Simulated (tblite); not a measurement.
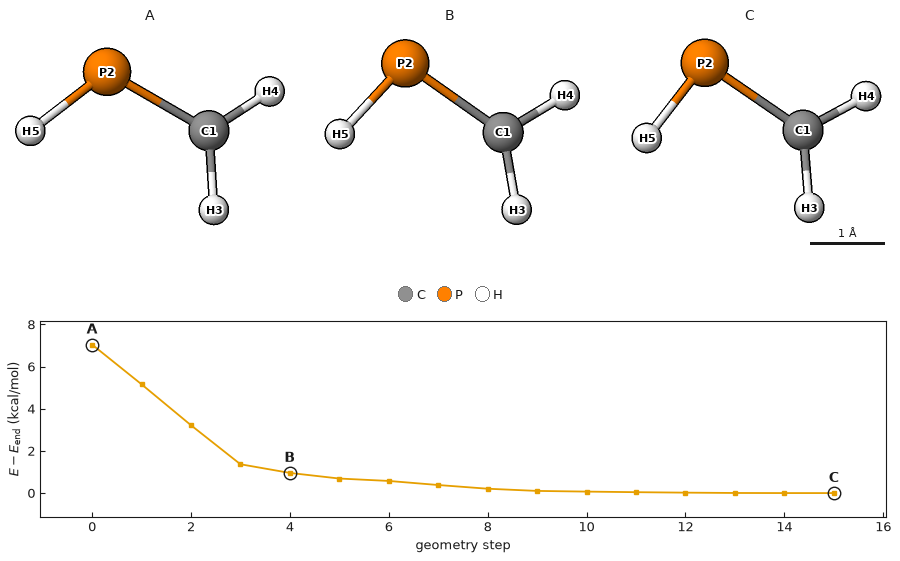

Frames of a relaxation of CH3P, marked on the history of the run. A ball-and-stick model, seen at a tilt.

Method: GFN2-xTB geometry optimisation, gas phase (tblite 0.8.0). 

Q: What happens along the run?

A: H5 moves most after the best rigid fit: 0.25 Å. By element the largest moves are H 0.25 Å, P 0.13 Å, C 0.09 Å. Near-neighbour distances that change, for instance: P2–H5 1.456 → 1.408 Å, C1–H3 1.101 → 1.077 Å, C1–P2 1.653 → 1.663 Å, C1–H4 1.087 → 1.078 Å. Bond angles that change, for instance: C1–P2–H5 115.9° → 97.8°, P2–C1–H3 118.9° → 124.5°, H3–C1–H4 121.0° → 115.9°. Over 15 geometry steps the energy falls by 7.04 kcal/mol. From step 0 to 4: H5 moves most (0.14 Å), energy −6.09 kcal/mol. From step 4 to 15: H atoms move most (0.11 Å), energy −0.96 kcal/mol.

| step | E − E(0), kcal/mol |
| --- | --- |
| 0 | 0.00 |
| 1 | -1.88 |
| 2 | -3.83 |
| 3 | -5.68 |
| 4 | -6.09 |
| 5 | -6.35 |
| 6 | -6.47 |
| 7 | -6.66 |
| 8 | -6.84 |
| 9 | -6.94 |
| 10 | -6.97 |
| 11 | -7.00 |
| 12 | -7.02 |
| 13 | -7.04 |
| 14 | -7.04 |
| 15 | -7.04 |

Run time: the GFN2-xTB geometry optimisation behind this (5 atoms in its input) took 0.02 s of wall time on one thread of Intel Xeon 6975P-C, with a peak memory of 0.18 GiB. The host was shared with other jobs.
